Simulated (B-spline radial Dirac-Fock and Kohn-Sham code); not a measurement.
Mt⁹⁺. The calculation used Thomson × f² and Klein–Nishina × S on Dirac–Fock densities, without anomalous dispersion (a B-spline radial code).

Predict the main features of the following plot. Coherent and incoherent photon scattering cross sections against photon energy, computed at the marked points and joined by straight lines.

Coherent scattering falls from 6560 b at 1.00 keV to 2.56 b at 1.00 MeV. Incoherent scattering is largest at 50.0 keV among the points computed (35.7 b), and it overtakes the coherent part between 50.0 keV and 1.00 MeV.

The result:

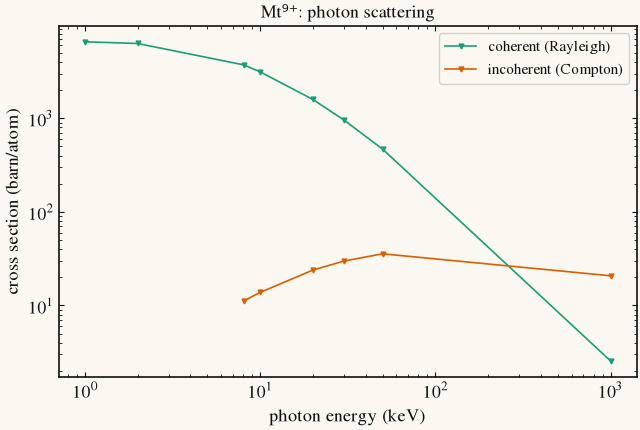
